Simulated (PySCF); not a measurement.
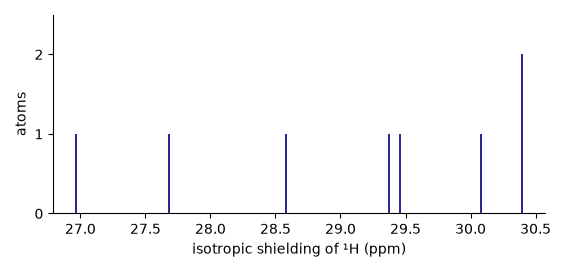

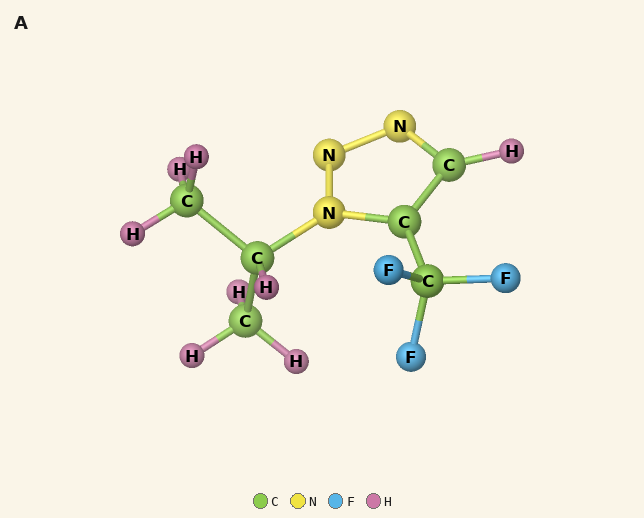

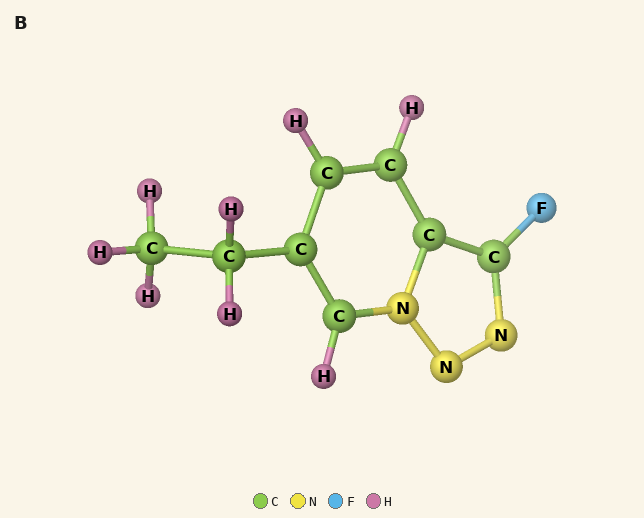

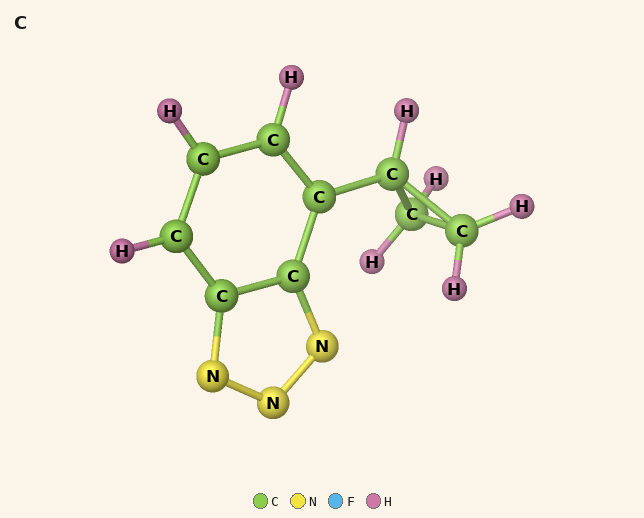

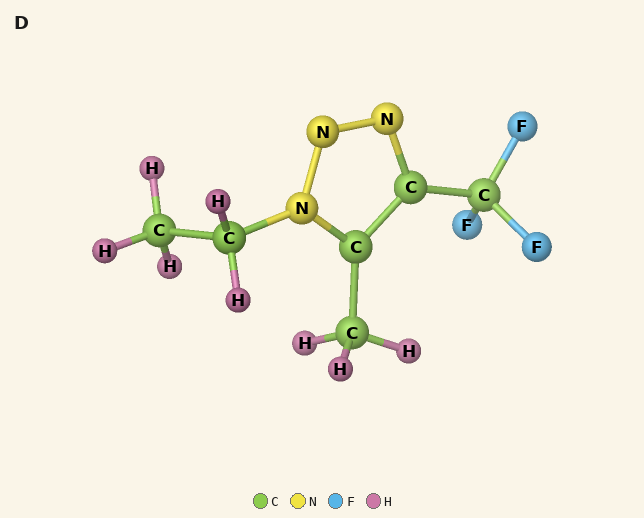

The sticks are computed shieldings of one of the molecules, for one fixed geometry (GFN2-xTB) with near-equal lines merged to their mean. Low shielding means a high chemical shift. Method: GIAO PBE0/pcSseg-1 NMR shielding, non-relativistic, gas phase (PySCF 2.14.0).

Question: Match the spectrum to a structure.

Answer: D, `CCn1nnc(C(F)(F)F)c1C`. Its 8 H atoms give lines at 26.96, 27.68, 28.58, 29.38, 29.46, 30.08, 30.40 (2 atoms) ppm.

Cost: 4 timed runs behind this (PBE0/pcSseg-1 NMR shielding; inputs of 20 atoms) took 2.4 to 2.9 min of wall time each, on one thread (processor not recorded).
